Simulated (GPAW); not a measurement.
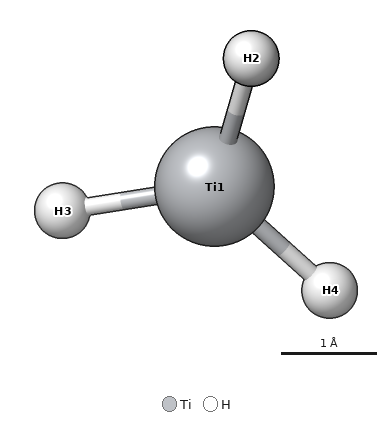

The structure as given in the input (ball-and-stick view, seen at a tilt; atoms are numbered from 1 in the order of the input). Sticks mark near contacts. Bond lengths as drawn: H–Ti 1.70 Å.

# TiH3: property calculation

The run: property calculation of TiH3, multiplicity 2. Method and program: PBE/real-space grid, UKS, scalar-relativistic datasets (GPAW 26.7.0).

The run did not end well. The geometry comes from this level: GFN2-xTB.

### The input (H3Ti_sp.py)
```python
import numpy as np
from ase import Atoms
from ase.units import Debye
from gpaw import GPAW

mol = Atoms(['Ti', 'H', 'H', 'H'],
    positions=[[ -0.000130,   0.000070,   0.000140],
               [  1.694600,  -0.027980,   0.012960],
               [ -0.823130,   1.481870,  -0.017560],
               [ -0.871350,  -1.453960,   0.004460]])
mol.center(vacuum=4.5)
mol.set_initial_magnetic_moments([1.0, 0.0, 0.0, 0.0])

calc = GPAW(mode='fd',
            maxiter=150,
            xc='PBE',
            occupations={'name': 'fermi-dirac', 'width': 0.01, 'fixmagmom': True},
            symmetry='off',
            h=0.18,
            txt='-')
mol.calc = calc

energy = mol.get_potential_energy()
print(f'Energy = {energy:.5f} eV')
forces = mol.get_forces()
print('Forces (eV/Ang)')
for symbol, f in zip(mol.symbols, forces):
    print(f'{symbol:2} {f[0]:9.4f} {f[1]:9.4f} {f[2]:9.4f}')
dipole = mol.get_dipole_moment() / Debye
print(f'Dipole                  {np.linalg.norm(dipole):.3f} D')
print('Moments:', mol.get_magnetic_moments().round(3))
```

Command:
```bash
python H3Ti_sp.py > H3Ti_sp.log
```

### Output
```
__  _  _
 | _ |_)|_||  |
 |__||  | ||/\| - 26.7.0

units:  Angstrom and eV
cores:  1
OpenMP: False

Versions:
  Python: 3.12.14
  ASE:    3.29.0
  Numpy:  2.5.5
  Scipy:  1.18.1
  Libxc:  7.0.0

        _gpaw.cpython-312-aarch64-linux-gnu.so

Input parameters:
  mode=FD(),
  h=0.18,
  maxiter=150,
  occupations=Occupations(name='fermi-dirac', width=0.01, fixmagmom=True),
  symmetry=Symmetry(point_group=False, time_reversal=False),
  xc=XC(name='PBE')

Diagonalizing LCAO Hamiltonian
Converting LCAO to fd mode
        .---------------------------.
       /|                           |
      / |                           |
     /  |                           |
    /   |                           |
   /    |                           |
  /     |                           |
 *      |                           |
 |      |       H                   |
 |      |        Ti   H             |
 |      |      H                    |
 |      .---------------------------.
 |     /                           /
 |    /                           /
 |   /                           /
 |  /                           /
 | /                           /
 |/                           /
 *---------------------------*

Atoms  # Å, Bohr magnetons
|   | symbol |        x |        y |        z |    initial magnetic moments |
|---|--------|----------|----------|----------|-----------------------------|
| 0 |     Ti | 5.371220 | 5.954030 | 4.517700 | ( 0.0000,  0.0000,  1.0000) |
| 1 |      H | 7.065950 | 5.925980 | 4.530520 | ( 0.0000,  0.0000,  0.0000) |
| 2 |      H | 4.548220 | 7.435830 | 4.500000 | ( 0.0000,  0.0000,  0.0000) |
| 3 |      H | 4.500000 | 4.500000 | 4.522020 | ( 0.0000,  0.0000,  0.0000) |

Unit cell  # Å
| periodic |         x |         y |        z |   lengths |    angles |
|----------|-----------|-----------|----------|-----------|-----------|
|       no | 11.565950 |  0.000000 | 0.000000 | 11.565950 | 90.000000 |
|       no |  0.000000 | 11.935830 | 0.000000 | 11.935830 | 90.000000 |
|       no |  0.000000 |  0.000000 | 9.030520 |  9.030520 | 90.000000 |

Number of symmetries: 1
Symmetry operations  # r_c * U_cc + t_c -> r_c
|   | kind |            matrix            |
|---|------|------------------------------|
| 0 |  E   |  1, 0, 0,  0, 1, 0,  0, 0, 1 |

BZ-sampling:
  Number of BZ points: 1
  Number of IBZ points: 1

  Monkhorst-Pack size: [1, 1, 1]
  Monkhorst-Pack shift: [0, 0, 0]

K-points  # in reciprocal-cell coordinates
|   |                                coordinates |     weight |
|---|--------------------------------------------|------------|
| 0 | (  0.00000000,   0.00000000,   0.00000000) | 1.00000000 |

Uniform wave function grid shape: (np.int64(63), np.int64(67), np.int64(51))
Spin-components: 2 (collinear spins)
Bands:           14
Projectors:      15
Spin-degeneracy: 1
Datatype:        float64

  Storage: CPU
  Wave functions: 48_220_704 bytes (48_220_704 per core)

Parallelization:
  kpt:    1
  domain: 1
  band:   1

Density:
  Valence electrons: 15.0
  Components: 2
  Grid points: [64 68 52]
  Charge: 0.0  # |e|

Potential:
  Grid points: [64 68 52]

species:
  Ti:
    name:    Titanium
    Z:       22.0
    valence: 12
    core:    10
    charge:  0.0  # [|e|]
    file:    Ti.PBE.gz
    compensation charges:
      type: gauss
      rc: 0.38  # [Å]
      lmax: 2
    cutoffs:
      filter: 2.23  # [Å]
      core: 1.02  # [Å]
    projectors
    | kind |    occ | energy [eV] | rcut [Å] |
    |------|--------|-------------|----------|
    |   3s |  2.000 |     -62.623 |    1.270 |
    |   4s |  2.000 |      -4.466 |    1.270 |
    |   3p |  6.000 |     -38.862 |    1.058 |
    |   4p |  0.000 |      -1.466 |    1.058 |
    |   3d |  2.000 |      -4.258 |    1.058 |
    |    d |        |      22.953 |    1.058 |

    Using partial waves for Ti as LCAO basis

  H:
    name:    Hydrogen
    Z:       1.0
    valence: 1
    core:    0
    charge:  0.0  # [|e|]
    file:    H.PBE.gz
    compensation charges:
      type: gauss
      rc: 0.15  # [Å]
      lmax: 2
    cutoffs:
      filter: 0.85  # [Å]
      core: 0.53  # [Å]
    projectors
    | kind |    occ | energy [eV] | rcut [Å] |
    |------|--------|-------------|----------|
    |   1s |  1.000 |      -6.494 |    0.476 |
    |    s |        |      20.717 |    0.476 |
    |    p |        |       0.000 |    0.476 |

    Using partial waves for H as LCAO basis

Reference energy: -23261.484768  # eV

eigensolver:
  PPCG
  Converge bands: occupied
  niter=2

density mixing:
  MSR1-Mixer
  Pratt-step length: 0.05
  Maximum mixing coefficient: 0.75
  Old densities: 10
  SVD Regularization: 0.005
  Good broyden scale: 1.0
  Trust region scale: 1.0
  Backstep threshold: 4.0
  History deletion threshold: 6.0
  Fourier metric: weight=20.0, sigma=0.015

occupation numbers:
  Fixed magnetic moment: 1.000
  Fermi-Dirac:
    width: 0.0100  # eV

FastPoissonSolver using
    Stencil: 6*3+1=19 point O(h^6) finite-difference Laplacian
    FFT axes: []
    FST axes: [np.int64(2), np.int64(0), np.int64(1)]

xc functional:
  name: PBE with 2 nearest neighbor stencil
interpolation: tri-quintic # 5. degree polynomial

Initialization done in: 1.614 s

convergence criteria:
- Maximum [total energy] change in last 3 cyles: 0.0005 eV / valence electron
- Maximum integral of absolute [dens]ity change: 0.0001 electrons / valence electron
- Maximum integral of absolute [eigenst]ate change: 4e-08 eV^2 / valence electron
maximum number of iterations: 150

SCF iterations
|iter     |     time |      energy | eigst |  dens |  magmom |
|---------|----------|-------------|-------|-------|---------|
|iter:   1| 00:00:03 |  -14.762911 | +0.57 |       |  +1.0032|
|iter:   2| 00:00:04 |  -14.456740 | -0.76 | -0.64 |  +1.0030|
|iter:   3| 00:00:06 |  -12.709455 | +0.22 | -0.67 |  +1.0010|
|iter:   4| 00:00:08 |  -12.743216 | -0.47 | -1.28 |  +1.0003|
|iter:   5| 00:00:09 |  -12.772197 | -1.24 | -1.32 |  +1.0002|
|iter:   6| 00:00:11 |  -12.834731 | -1.07 | -1.35 |  +0.9998|
|iter:   7| 00:00:13 |  -12.818275 | -1.70 | -1.73 |  +1.0000|
|iter:   8| 00:00:14 |  -12.824590 | -2.29 | -1.92 |  +1.0000|
|iter:   9| 00:00:16 |  -12.824537c| -3.45 | -2.92 |  +1.0000|
|iter:  10| 00:00:18 |  -12.824583c| -4.12 | -2.91 |  +1.0000|
[... 130 lines of further cycles ...]
|iter: 141| 00:04:08 |  -12.824603c| -3.77 | -3.54 |  +1.0000|
|iter: 142| 00:04:10 |  -12.824517c| -3.31 | -3.55 |  +1.0000|
|iter: 143| 00:04:11 |  -12.824482c| -3.08 | -3.66 |  +1.0000|
|iter: 144| 00:04:13 |  -12.824528c| -3.43 | -3.23 |  +1.0000|
|iter: 145| 00:04:15 |  -12.824484c| -3.25 | -3.71 |  +1.0000|
|iter: 146| 00:04:17 |  -12.824487c| -4.21 | -3.33 |  +1.0000|
|iter: 147| 00:04:18 |  -12.824501c| -4.32 | -3.29 |  +1.0000|
|iter: 148| 00:04:20 |  -12.824537c| -3.60 | -3.65 |  +1.0000|
|iter: 149| 00:04:22 |  -12.824505c| -3.56 | -3.69 |  +1.0000|
|iter: 150| 00:04:24 |  -12.824483c| -3.48 | -3.79 |  +1.0000|
gpaw.KohnShamConvergenceError
```

### Outcome

```csv
quantity,value
outcome,not converged
hardware,"1 thread of Arm Neoverse V2, 24 GiB of memory available, shared host"
wall time,4.4 min
peak memory,0.84 GiB
```

### Diagnosis

The run did not converge. Its last values aren't those of a finished run.
